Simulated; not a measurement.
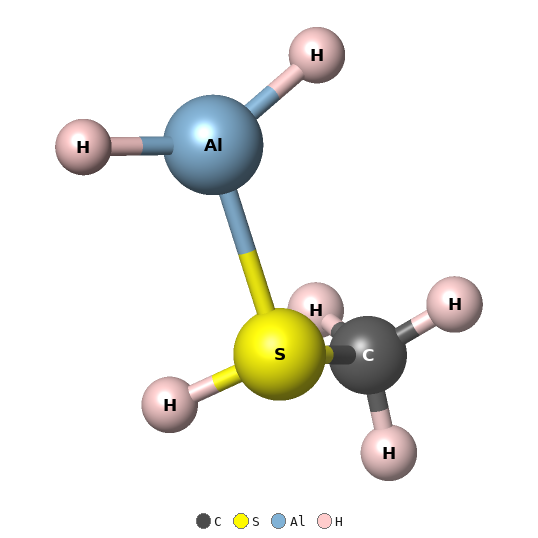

The species has charge +1 and is a spin singlet. Computed geometry: PBE0-D4/def2-TZVP optimisation. No frequency run is at hand to confirm it as a minimum. Method: RKS B3LYP-D4/def2-TZVPP.

What does the calculation give?

The species is CH₆AlS⁺ (`C[SH+][AlH2]`).
- dispersion correction: −21.4 kJ/mol

Timing: the B3LYP-D4/def2-TZVPP run behind this (9 atoms in its input) took 2.1 s on 2 threads of Arm Neoverse V2. The host was shared, so the time is rough. The program was a development build.
